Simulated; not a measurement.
# AlAsS: geometry relaxation (part 1 of 2)

- system: AlAsS (slab, 3 atoms in the cell)
- method: DFT PBE+D3(BJ), scalar-relativistic, plane waves, PAW, PAW set soft_1, spin-polarised

The input holds or restrains some coordinates. Forces given for the steps count only the free coordinates. Figures and captions count atoms from 1; the log counts them from 0 in places.

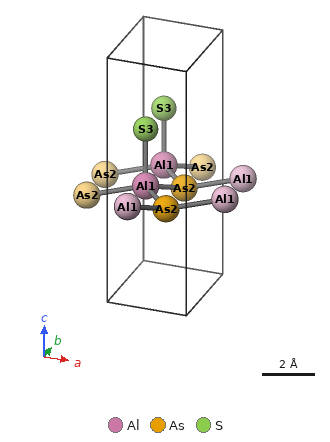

*The structure as given in the input (ball-and-stick view of the 1 × 2 repeat of the cell, with the vacuum cut short, seen slightly off an axis; neighbours outside the cell are drawn fainter; atoms are numbered from 1 in the order of the input). An atom can appear more than once, as a periodic image.*

Near neighbours in the periodic cell (some may lie outside the picture): Al has 3 As at 2.38 Å and 1 S at 2.26 Å; As has 3 Al at 2.38 Å; S has 1 Al at 2.26 Å.

## The input
```yaml
crystal:
  lattice:
    - [4.0381638297, 0.0, 0.0]
    - [-2.0190819148, 3.4971524611, 0.0]
    - [0.0, 0.0, 15.9586386908]
  atoms:
    - { symbol: Al, position: [0.3333333333, 0.6666666667, 0.2793871568] }
    - { symbol: As, position: [0.6666666667, 0.3333333333, 0.2506479454] }
    - { symbol: S, position: [0.3333333333, 0.6666666667, 0.421003246], spin: 2.0 }
basis:
  ecutwfc: 420
kpoints:
  mp_grid: { grid: [9, 9, 1] }
hamiltonian:
  xc: pbe
  pseudopotentials: { kind: paw, paw: { folder: soft_1 } }
  dispersion: d3bj
scf:
  occupations: { method: gaussian, width: 0.05 }
output:
  forces: true
  eigenvalues: true
  populations: true
magnetization:
  spin_polarized: true
relax:
  adjacent_minimum: "off"
  f_tol: 0.025
  max_steps: 16
  constraints: [{ sites: [0, 1] }, { sites: [2], fix: xy }]
efield:
  axis: 3
  dipole_correction: true
  ramp_width: 0.04
```

Machine: 1 thread of Intel Xeon (Sapphire Rapids), 64 GiB of memory available, shared host.

Command:
```bash
dft run input.yaml --threads 1 --pin off --max-ram 3072MiB --backend cpu --events-out ev --progress --plain --runs-dir out
```

## The program's output
```
Engine: dft, x86_64-unknown-linux-gnu
Pseudopotentials: kind: paw
Pseudopotential: Al, paw, valence charge 3, recommended cutoff 420 eV (normal), [file]
Pseudopotential: As, paw, valence charge 15, recommended cutoff 420 eV (normal), [file]
Pseudopotential: S, paw, valence charge 6, recommended cutoff 420 eV (normal), [file]
Functional definition: PBE
  parameter kappa = 0.804
  parameter beta = 0.06672455060314922
  exchange = pbe_x(kappa = kappa, mu = beta*pi^2/3)
  correlation = pbe_c(beta = beta)
Crystal: 3 atoms, lattice volume = 225.369 Å³
Basis set: ecut = 420 eV, 4409 PW (Γ), exchange–correlation on 54×54×216 points (8 copies of the dense FFT grid, shifted against one another)
Bands: 17, of which v1, the nominal top of the filled ones, is band 12 counted from 1 (11 counted from 0)
Symmetry: 6 space group operations
k-points: 12 of 81 (time reversal used)
Non-local potential: Al, projectors of the file, l = 0: 2, l = 1: 2, l = 2: 1
Non-local potential: As, projectors of the file, l = 0: 2, l = 1: 2, l = 2: 3, l = 3: 1
Non-local potential: S, projectors of the file, l = 0: 2, l = 1: 2, l = 2: 1
PAW form: soft (Blöchl's): semilocal exchange-correlation on the pseudo side does not see the compensation charge
PAW one-centre angular grid: Al, 110 points (default); XC on 64 Gauss nodes
PAW one-centre angular grid: As, 590 points (default); XC on 64 Gauss nodes
PAW one-centre angular grid: S, 110 points (default); XC on 64 Gauss nodes
Initial density: superposition of atomic densities (neutral atoms: chi_scale 0, normalization atom)
Starting moments: Σ|m| = 2 μB on 1 of 3 sites
Initial wavefunctions: pseudopotential atomic-orbital guess
Functional: x = pbe(κ = 0.804, μ = 0.2195149727645171), c = pbe(β = 0.06672455060314922)
SCF iter   1: F=—  HF=-6295.213036 eV  |F-HF|=—  |Δ(HF+E_count)|=         —  Δρ=1.52e-2 (↑1.11e-2 ↓1.52e-2)  dr2=1.15e0  dr2_m=1.75e-1  M=1.335 μB ∫|m|=1.382 μB  β_m=0.30  ethr=3.10e-3  p=-0.000 e·Å  D=-2.83e-7 V/Å  ΔV_dip=0.00 eV  dr2_dipole=9.86e-2  V_vac-E_F(+/−)=6.61/6.61 eV  ⟨swp⟩=8.0  Hψ=2723  notcnv=0
efield: sawtooth ramp at fractional position 0.8158 (placed from the atoms, in the widest stretch of the axis that holds none; the zero of the levels goes with the place), width 0.0400; the density the first Hamiltonian is built on has a dipole p = -0.000 e·Å; the dipole correction subtracts the counter field D = -2.83e-7 V/Å, which shifts the + side's vacuum level by +0.00 eV against the − side's; the planar-averaged density in the ramp window peaks in size at 3.0e-7 e/Å³
preconditioner: auto → LDOS  [metal: Δε(μ)=0.024 eV  Ē_g=9.386 eV  σ=0.050 eV  W_gap=0.27  n_scr=26 (ndim 8)  ℏωp=9.3 eV  f_vac=0.585  D(μ)=5.17/eV (n_scr^D=40)]
spin=Collinear: LDOS preconditioning applied to the charge; magnetization (m = ρ↑ − ρ↓) channel mixes plain (no charge-response kernel on spin).
SCF iter   2: F=—  HF=-6295.187016 eV  |F-HF|=—  |Δ(HF+E_count)|=   2.60e-2  Δρ=1.19e-2 (↑7.64e-3 ↓1.19e-2)  dr2=8.47e-1  dr2_m=1.11e-1  M=1.213 μB ∫|m|=1.262 μB  β_m=0.30  ethr=3.10e-3  p=-0.012 e·Å  D=-9.75e-3 V/Å  ΔV_dip=0.16 eV  dr2_dipole=1.66e-1  V_vac-E_F(+/−)=6.53/6.37 eV  ⟨swp⟩=2.0  Hψ=662  notcnv=0  defer=13  κ⁻¹=1.0e0(r=1)
SCF iter   3: F=—  HF=-6295.162954 eV  |F-HF|=—  |Δ(HF+E_count)|=   2.41e-2  Δρ=9.28e-3 (↑4.94e-3 ↓9.28e-3)  dr2=7.27e-1  dr2_m=6.90e-2  M=1.131 μB ∫|m|=1.180 μB  β_m=0.30  ethr=3.10e-3  p=-0.027 e·Å  D=-2.15e-2 V/Å  ΔV_dip=0.34 eV  dr2_dipole=2.16e-1  V_vac-E_F(+/−)=6.46/6.11 eV  ⟨swp⟩=1.4  Hψ=405  notcnv=0  defer=13  κ⁻¹=9.9e-3(r=2)
SCF iter   4: F=—  HF=-6295.151807 eV  |F-HF|=—  |Δ(HF+E_count)|=   1.11e-2  Δρ=5.01e-3 (↑3.77e-3 ↓5.01e-3)  dr2=1.17e-1  dr2_m=2.07e-2  M=1.455 μB ∫|m|=1.484 μB  β_m=0.30  ethr=3.03e-3  p=-0.095 e·Å  D=-7.66e-2 V/Å  ΔV_dip=1.22 eV  dr2_dipole=1.31e-3  V_vac-E_F(+/−)=6.58/5.35 eV  ⟨swp⟩=2.8  Hψ=684  notcnv=0  defer=16  κ⁻¹=1.0e-3(r=3)
SCF iter   5: F=—  HF=-6295.133783 eV  |F-HF|=—  |Δ(HF+E_count)|=   1.80e-2  Δρ=2.88e-3 (↑2.88e-3 ↓2.71e-3)  dr2=3.38e-2  dr2_m=1.20e-2  M=1.523 μB ∫|m|=1.550 μB  β_m=0.30  ethr=4.89e-4  p=-0.123 e·Å  D=-9.85e-2 V/Å  ΔV_dip=1.57 eV  dr2_dipole=6.58e-3  V_vac-E_F(+/−)=6.52/4.95 eV  ⟨swp⟩=3.6  Hψ=826  notcnv=0  defer=16  κ⁻¹=8.2e-4(r=4)
SCF iter   6: F=—  HF=-6295.141988 eV  |F-HF|=—  |Δ(HF+E_count)|=   8.21e-3  Δρ=2.00e-3 (↑1.99e-3 ↓2.00e-3)  dr2=1.45e-3  dr2_m=7.99e-3  M=1.502 μB ∫|m|=1.530 μB  β_m=0.30  ethr=1.41e-4  p=-0.105 e·Å  D=-8.46e-2 V/Å  ΔV_dip=1.35 eV  dr2_dipole=3.06e-4  V_vac-E_F(+/−)=6.50/5.15 eV  ⟨swp⟩=3.5  Hψ=768  notcnv=0  defer=16  κ⁻¹=1.5e-4(r=5)
SCF iter   7: F=—  HF=-6295.148404 eV  |F-HF|=—  |Δ(HF+E_count)|=   6.42e-3  Δρ=1.59e-3 (↑1.59e-3 ↓1.51e-3)  dr2=4.97e-4  dr2_m=4.89e-3  M=1.515 μB ∫|m|=1.543 μB  β_m=0.30  ethr=6.05e-6  p=-0.110 e·Å  D=-8.80e-2 V/Å  ΔV_dip=1.40 eV  dr2_dipole=1.00e-4  V_vac-E_F(+/−)=6.53/5.12 eV  ⟨swp⟩=2.0  Hψ=652  notcnv=0  defer=16  κ⁻¹=1.1e-4(r=6)
SCF iter   8: F=—  HF=-6295.152457 eV  |F-HF|=—  |Δ(HF+E_count)|=   4.05e-3  Δρ=1.29e-3 (↑1.29e-3 ↓1.14e-3)  dr2=1.17e-4  dr2_m=3.04e-3  M=1.530 μB ∫|m|=1.558 μB  β_m=0.30  ethr=2.07e-6  p=-0.114 e·Å  D=-9.15e-2 V/Å  ΔV_dip=1.46 eV  dr2_dipole=2.92e-6  V_vac-E_F(+/−)=6.55/5.09 eV  ⟨swp⟩=2.0  Hψ=632  notcnv=0  defer=16  κ⁻¹=4.5e-6(r=7)
SCF iter   9: F=—  HF=-6295.155108 eV  |F-HF|=—  |Δ(HF+E_count)|=   2.65e-3  Δρ=1.00e-3 (↑1.00e-3 ↓9.55e-4)  dr2=7.14e-5  dr2_m=1.97e-3  M=1.548 μB ∫|m|=1.576 μB  β_m=1.00  ethr=4.86e-7  p=-0.116 e·Å  D=-9.34e-2 V/Å  ΔV_dip=1.49 eV  dr2_dipole=1.13e-6  V_vac-E_F(+/−)=6.56/5.07 eV  ⟨swp⟩=3.2  Hψ=851  notcnv=0  defer=16  κ⁻¹=1.0e-6(r=8)
SCF iter  10: F=—  HF=-6295.160438 eV  |F-HF|=—  |Δ(HF+E_count)|=   5.33e-3  Δρ=7.78e-4 (↑7.78e-4 ↓5.63e-4)  dr2=5.54e-4  dr2_m=8.87e-4  M=1.634 μB ∫|m|=1.660 μB  β_m=1.00  ethr=2.97e-7  p=-0.117 e·Å  D=-9.38e-2 V/Å  ΔV_dip=1.50 eV  dr2_dipole=6.50e-5  V_vac-E_F(+/−)=6.58/5.09 eV  ⟨swp⟩=3.0  Hψ=878  notcnv=0  defer=15  κ⁻¹=1.3e-6(r=8)
SCF iter  11: F=—  HF=-6295.163866 eV  |F-HF|=—  |Δ(HF+E_count)|=   3.43e-3  Δρ=1.02e-3 (↑1.02e-3 ↓6.80e-4)  dr2=4.64e-3  dr2_m=1.20e-3  M=1.740 μB ∫|m|=1.766 μB  β_m=1.00  ethr=2.97e-7  p=-0.117 e·Å  D=-9.37e-2 V/Å  ΔV_dip=1.50 eV  dr2_dipole=9.11e-4  V_vac-E_F(+/−)=6.60/5.10 eV  ⟨swp⟩=3.0  Hψ=823  notcnv=0  defer=15  κ⁻¹=9.2e-7(r=8)
SCF iter  12: F=—  HF=-6295.167136 eV  |F-HF|=—  |Δ(HF+E_count)|=   3.27e-3  Δρ=9.42e-4 (↑9.42e-4 ↓5.70e-4)  dr2=9.87e-3  dr2_m=6.32e-4  M=1.807 μB ∫|m|=1.835 μB  β_m=1.00  ethr=2.97e-7  p=-0.117 e·Å  D=-9.42e-2 V/Å  ΔV_dip=1.50 eV  dr2_dipole=2.19e-3  V_vac-E_F(+/−)=6.62/5.12 eV  ⟨swp⟩=3.0  Hψ=811  notcnv=0  defer=15  κ⁻¹=4.9e-6(r=8)
SCF iter  13: F=—  HF=-6295.168188 eV  |F-HF|=—  |Δ(HF+E_count)|=   1.05e-3  Δρ=7.44e-4 (↑7.44e-4 ↓4.10e-4)  dr2=9.54e-3  dr2_m=1.29e-4  M=1.822 μB ∫|m|=1.852 μB  β_m=1.00  ethr=2.97e-7  p=-0.118 e·Å  D=-9.44e-2 V/Å  ΔV_dip=1.51 eV  dr2_dipole=2.05e-3  V_vac-E_F(+/−)=6.64/5.13 eV  ⟨swp⟩=2.7  Hψ=728  notcnv=0  defer=15  κ⁻¹=1.5e-5(r=8)
SCF iter  14: F=—  HF=-6295.168230 eV  |F-HF|=—  |Δ(HF+E_count)|=   4.25e-5  Δρ=6.64e-4 (↑6.64e-4 ↓4.26e-4)  dr2=8.72e-3  dr2_m=4.65e-5  M=1.825 μB ∫|m|=1.856 μB  β_m=1.20  ethr=2.97e-7  p=-0.117 e·Å  D=-9.43e-2 V/Å  ΔV_dip=1.50 eV  dr2_dipole=1.79e-3  V_vac-E_F(+/−)=6.65/5.14 eV  ⟨swp⟩=2.0  Hψ=557  notcnv=0  defer=15
Mixer restart at iter 14: flushing history
spin-set hold released at iteration 14 (site moments contracting): the magnetisation degrees of freedom join the quasi-Newton model from the next iteration; the mixer history was flushed
SCF iter  15: F=—  HF=-6295.167754 eV  |F-HF|=—  |Δ(HF+E_count)|=   4.76e-4  Δρ=4.62e-4 (↑4.62e-4 ↓3.76e-4)  dr2=5.42e-3  dr2_m=6.75e-6  M=1.826 μB ∫|m|=1.858 μB  β_m=0.59  ethr=2.97e-7  p=-0.117 e·Å  D=-9.40e-2 V/Å  ΔV_dip=1.50 eV  dr2_dipole=1.18e-3  V_vac-E_F(+/−)=6.65/5.15 eV  ⟨swp⟩=3.1  Hψ=794  notcnv=0  defer=15
density mixer auto → msr1: a metal under ldos (density of states about μ 1.08 of a free-electron gas's, 26 screened modes)
SCF iter  16: F=—  HF=-6295.166829 eV  |F-HF|=—  |Δ(HF+E_count)|=   9.25e-4  Δρ=2.83e-4 (↑1.48e-4 ↓2.83e-4)  dr2=7.86e-4  dr2_m=5.82e-5  M=1.827 μB ∫|m|=1.859 μB  β_m=0.68  ethr=2.97e-7  p=-0.115 e·Å  D=-9.25e-2 V/Å  ΔV_dip=1.48 eV  dr2_dipole=1.68e-4  V_vac-E_F(+/−)=6.63/5.15 eV  ⟨swp⟩=2.6  Hψ=763  notcnv=0  defer=15
SCF iter  17: F=—  HF=-6295.166953 eV  |F-HF|=—  |Δ(HF+E_count)|=   1.24e-4  Δρ=1.40e-4 (↑8.33e-5 ↓1.40e-4)  dr2=1.23e-4  dr2_m=2.05e-5  M=1.825 μB ∫|m|=1.858 μB  β_m=0.83  ethr=2.97e-7  p=-0.115 e·Å  D=-9.22e-2 V/Å  ΔV_dip=1.47 eV  dr2_dipole=3.15e-5  V_vac-E_F(+/−)=6.61/5.14 eV  ⟨swp⟩=2.0  Hψ=562  notcnv=0  defer=15
SCF iter  18: F=—  HF=-6295.167024 eV  |F-HF|=—  |Δ(HF+E_count)|=   7.10e-5  Δρ=1.93e-5 (↑1.49e-5 ↓1.93e-5)  dr2=8.11e-6  dr2_m=2.79e-7  M=1.823 μB ∫|m|=1.854 μB  β_m=0.92  ethr=6.51e-8  p=-0.114 e·Å  D=-9.17e-2 V/Å  ΔV_dip=1.46 eV  dr2_dipole=2.61e-6  V_vac-E_F(+/−)=6.60/5.14 eV  ⟨swp⟩=10.3  Hψ=2390  notcnv=0
SCF iter  19: F=-6295.167024 eV  HF=-6295.167025 eV  |F-HF|=7.78e-7  |Δ(HF+E_count)|=   8.93e-7  Δρ=7.52e-6 (↑6.21e-6 ↓7.52e-6)  dr2=7.84e-7  dr2_m=1.98e-8  M=1.823 μB ∫|m|=1.854 μB  ethr=3.38e-8  p=-0.114 e·Å  D=-9.15e-2 V/Å  ΔV_dip=1.46 eV  dr2_dipole=2.99e-8  V_vac-E_F(+/−)=6.60/5.14 eV  ⟨swp⟩=7.2  Hψ=1736  notcnv=0
SCF 1 converged in 19 iterations: F = -6295.167024 eV  dr2 = 7.84e-7
  greatest PAW one-centre occupation: 0.999 electrons in one spin orbital (limit 2), on the As atom at site 1 (counted from 0), in its partial waves of l = 2
relax step   1: F+E_penalty+E_count = -6295.16702376 eV  Δ(F+E_penalty+E_count) = +0.000e0 eV  max|allowed force component| = 3.482e-1 eV/Å  Δτ_max = 0.0000 Å  (19 SCF iters, dr2 threshold 1.56e-5 eV, accepted)
Initial density: handed on by an earlier stage of this run
Starting moments: Σ|m| = 2 μB on 1 of 3 sites; this step starts from the density that it was given
Initial wavefunctions: those handed on with the density
iter 1 solved again at ethr=5.13e-6 eV; its pass at ethr=3.10e-3 eV (dr2=1.23e-3 eV) is discarded
SCF iter   1: F=—  HF=-6295.172695 eV  |F-HF|=—  |Δ(HF+E_count)|=         —  Δρ=6.34e-4 (↑3.59e-4 ↓6.34e-4)  dr2=1.39e-3  dr2_m=3.48e-4  M=1.803 μB ∫|m|=1.832 μB  β_m=1.20  ethr=5.13e-6  p=-0.114 e·Å  D=-9.15e-2 V/Å  ΔV_dip=1.46 eV  dr2_dipole=7.46e-5  V_vac-E_F(+/−)=6.59/5.13 eV  ⟨swp⟩=2.0  Hψ=1564  notcnv=0  defer=18
efield: sawtooth ramp at fractional position 0.8158 (handed on by an earlier solve), width 0.0400; the density the first Hamiltonian is built on has a dipole p = -0.114 e·Å; the dipole correction subtracts the counter field D = -9.15e-2 V/Å, which shifts the + side's vacuum level by +1.46 eV against the − side's; the planar-averaged density in the ramp window peaks in size at 1.2e-6 e/Å³
preconditioner: auto → LDOS  [metal: Δε(μ)=0.030 eV  Ē_g=9.034 eV  σ=0.050 eV  W_gap=0.32  n_scr=26 (ndim 8)  ℏωp=9.3 eV  f_vac=0.600  D(μ)=3.12/eV (n_scr^D=8)]
spin=Collinear: LDOS preconditioning applied to the charge; magnetization (m = ρ↑ − ρ↓) channel mixes plain (no charge-response kernel on spin).
SCF iter   2: F=—  HF=-6295.173066 eV  |F-HF|=—  |Δ(HF+E_count)|=   3.71e-4  Δρ=3.06e-4 (↑2.69e-4 ↓3.06e-4)  dr2=2.08e-3  dr2_m=2.28e-5  M=1.788 μB ∫|m|=1.818 μB  β_m=0.37  ethr=5.13e-6  p=-0.114 e·Å  D=-9.13e-2 V/Å  ΔV_dip=1.46 eV  dr2_dipole=3.97e-4  V_vac-E_F(+/−)=6.58/5.13 eV  ⟨swp⟩=2.0  Hψ=541  notcnv=0  defer=18
density mixer auto → msr1: a metal under ldos (density of states about μ 1.09 of a free-electron gas's, 26 screened modes)
SCF iter   3: F=—  HF=-6295.172926 eV  |F-HF|=—  |Δ(HF+E_count)|=   1.39e-4  Δρ=2.45e-4 (↑1.84e-4 ↓2.45e-4)  dr2=1.20e-3  dr2_m=1.60e-5  M=1.791 μB ∫|m|=1.821 μB  β_m=0.66  ethr=5.13e-6  p=-0.114 e·Å  D=-9.13e-2 V/Å  ΔV_dip=1.46 eV  dr2_dipole=2.51e-4  V_vac-E_F(+/−)=6.58/5.12 eV  ⟨swp⟩=1.0  Hψ=390  notcnv=0  defer=18
SCF iter   4: F=—  HF=-6295.172806 eV  |F-HF|=—  |Δ(HF+E_count)|=   1.20e-4  Δρ=1.02e-4 (↑9.40e-5 ↓1.02e-4)  dr2=1.82e-4  dr2_m=1.12e-5  M=1.797 μB ∫|m|=1.826 μB  β_m=0.80  ethr=4.99e-6  p=-0.114 e·Å  D=-9.15e-2 V/Å  ΔV_dip=1.46 eV  dr2_dipole=4.61e-5  V_vac-E_F(+/−)=6.58/5.12 eV  ⟨swp⟩=1.0  Hψ=390  notcnv=0  defer=18
SCF iter   5: F=—  HF=-6295.172812 eV  |F-HF|=—  |Δ(HF+E_count)|=   5.64e-6  Δρ=3.09e-5 (↑3.09e-5 ↓2.34e-5)  dr2=1.28e-5  dr2_m=6.29e-7  M=1.800 μB ∫|m|=1.830 μB  β_m=0.79  ethr=7.60e-7  p=-0.114 e·Å  D=-9.18e-2 V/Å  ΔV_dip=1.46 eV  dr2_dipole=2.86e-6  V_vac-E_F(+/−)=6.58/5.12 eV  ⟨swp⟩=1.5  Hψ=425  notcnv=0  defer=18
SCF iter   6: F=-6295.172813 eV  HF=-6295.172812 eV  |F-HF|=4.16e-7  |Δ(HF+E_count)|=   3.54e-7  Δρ=7.77e-6 (↑7.30e-6 ↓7.77e-6)  dr2=2.28e-7  dr2_m=7.58e-8  M=1.801 μB ∫|m|=1.831 μB  ethr=3.16e-8  p=-0.114 e·Å  D=-9.19e-2 V/Å  ΔV_dip=1.47 eV  dr2_dipole=3.46e-8  V_vac-E_F(+/−)=6.59/5.12 eV  ⟨swp⟩=10.5  Hψ=2163  notcnv=0
SCF 2 converged in 6 iterations: F = -6295.172813 eV  dr2 = 2.28e-7
relax step   2: F+E_penalty+E_count = -6295.17281258 eV  Δ(F+E_penalty+E_count) = -5.789e-3 eV  max|allowed force component| = 1.539e-1 eV/Å  Δτ_max = 0.0230 Å  (6 SCF iters, dr2 threshold 7.58e-6 eV, accepted)
```

Run time: the PBE+D3(BJ) relaxation behind this (3 atoms in its input) took 33 s on one thread of Intel Xeon Platinum 8488C (Sapphire Rapids). The machine was shared, so the time is rough. The program was a development build.
